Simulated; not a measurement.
**C2H6S: atomisation energy in Python**

How much energy holds C2H6S together? Wanted for C2H6S: an atomisation energy. SMILES: CCS.

Computed with an electronic-structure code through its Python package. Level of theory: CCSD(T)/def2-TZVP.

### Step 1. The system

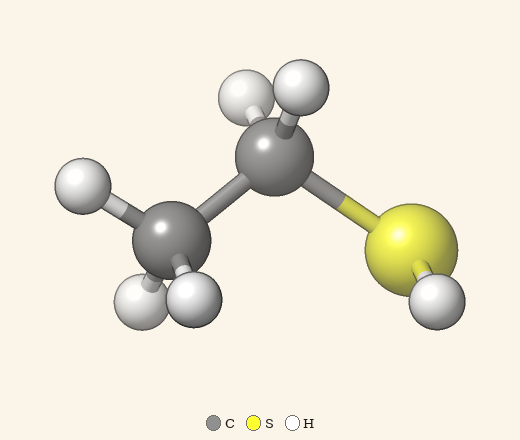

The structure that the script starts from, seen from a chosen angle (carbon grey, sulfur yellow, hydrogen white).

No structure file is read: the coordinates are typed or built in the script.

### Step 2. The script

Contents of c2h6s_tae.py:

```python
from collections import Counter

import dft as az


def total_energy(molecule, charge=0, unpaired=0):
    calc = (
        molecule.calculation()
        .basis(gaussian='def2-TZVP')
        .correlation('CCSD(T)')
    )
    if charge:
        calc = calc.charge(charge)
    if unpaired:
        calc = calc.spin('collinear', total=unpaired)
    report = calc.run(threads=1).report
    if report['published_state_doubts']:
        print('  doubts:', report['published_state_doubts'])
    return report['free_energy_ev']

geometry_ang = [
    ('C', (-0.6356, 0.2892, -0.5463)),
    ('C', (0.6467, -0.2555, -0.1385)),
    ('S', (0.4643, -1.1261, 1.4301)),
    ('H', (-1.3684, -0.4345, -0.6927)),
    ('H', (-0.5746, 0.8482, -1.5328)),
    ('H', (-1.0534, 1.0759, 0.1729)),
    ('H', (1.035, -0.9546, -0.8907)),
    ('H', (1.4349, 0.5578, -0.0376)),
    ('H', (0.1395, -0.0467, 2.2183)),
]
system = az.Crystal.molecule()
for symbol, xyz in geometry_ang:
    system = system.atom(symbol, xyz)

unpaired = {'C': 2, 'S': 2, 'H': 1}
counts = Counter(site.symbol for site in system.cartesian_sites)
atom_energy = {s: total_energy(az.Crystal.molecule().atom(s, (0, 0, 0)), 0, unpaired[s]) for s in counts}
whole = total_energy(system, 0, 0)
for s, e in atom_energy.items():
    print(f'{s:2s} x{counts[s]}  {e:14.5f} eV')
print(f'C2H6S: {whole:.5f} eV')
split = sum(counts[s] * e for s, e in atom_energy.items()) - whole
print(f'atomisation energy (no zero-point term): {split:.3f} eV, {split / sum(counts.values()):.3f} eV an atom')
```

### Step 3. The calls as engine input

The engine receives this input (first run):

```yaml
crystal:
  periodic: [false, false, false]
  atoms:
    - { symbol: C, position_ang: [0.0, 0.0, 0.0] }
basis:
  gaussian:
    orbitals: def2-TZVP
magnetization:
  spin_polarized: true
  initial_magnetization: 2.0
correlation:
  method: ccsd_t
```

### Step 4. Running it

On the command line:

```bash
python c2h6s_tae.py
```

Standard output:

```text
C  x2     -1028.07419 eV
S  x1    -10820.46424 eV
H  x6       -13.60052 eV
C2H6S: -12990.05155 eV
atomisation energy (no zero-point term): 31.836 eV, 3.537 eV an atom
```

Wall time 22 s (1 thread of Arm Neoverse V2, shared host); peak memory 0.81 GiB.

### Step 5. Inputs of later runs

The engine's inputs for the other runs:

Run 2, against run 1:

```diff
@@ -4 +4 @@
-    - { symbol: C, position_ang: [0.0, 0.0, 0.0] }
+    - { symbol: S, position_ang: [0.0, 0.0, 0.0] }
```

Run 3, against run 1:

```diff
@@ -4 +4 @@
-    - { symbol: C, position_ang: [0.0, 0.0, 0.0] }
+    - { symbol: H, position_ang: [0.0, 0.0, 0.0] }
@@ -10 +10 @@
-  initial_magnetization: 2.0
+  initial_magnetization: 1.0
```

Run 4, against run 1:

```diff
@@ -4 +4,9 @@
-    - { symbol: C, position_ang: [0.0, 0.0, 0.0] }
+    - { symbol: C, position_ang: [-0.6356, 0.2892, -0.5463] }
+    - { symbol: C, position_ang: [0.6467, -0.2555, -0.1385] }
+    - { symbol: S, position_ang: [0.4643, -1.1261, 1.4301] }
+    - { symbol: H, position_ang: [-1.3684, -0.4345, -0.6927] }
+    - { symbol: H, position_ang: [-0.5746, 0.8482, -1.5328] }
+    - { symbol: H, position_ang: [-1.0534, 1.0759, 0.1729] }
+    - { symbol: H, position_ang: [1.035, -0.9546, -0.8907] }
+    - { symbol: H, position_ang: [1.4349, 0.5578, -0.0376] }
+    - { symbol: H, position_ang: [0.1395, -0.0467, 2.2183] }
@@ -8,3 +15,0 @@
-magnetization:
-  spin_polarized: true
-  initial_magnetization: 2.0
```

### Step 6. The engine's runs

From the records of these 4 runs:

```tsv
run	system	unpaired or total moment	energy (eV)	<S²>	iterations in all	CPU time (s)
1	C	2	-1028.0742	2.01	68	0.22
2	S	2	-10820.4642	2.01	76	0.39
3	H	1	-13.6005	0.75	13	0.06
4	C2H6S	not set	-12990.0515	0.00	22	21
```

Totals carry meaning only in balanced differences at one level of theory.

### Step 7. Summary of results

```
                         quantity      value
atomisation energy, no zero point  31.836 eV
                    runs compared          4
```

**Reading.** Zero-point motion and spin-orbit terms of the atoms are left out, and both would lower it. 31.836 eV from the electronic energies, without the zero-point term. The geometry is a force-field or estimated start, not a minimum of this method, and the basis set is short of its limit. All parts are taken at fixed geometry, without zero-point energy.
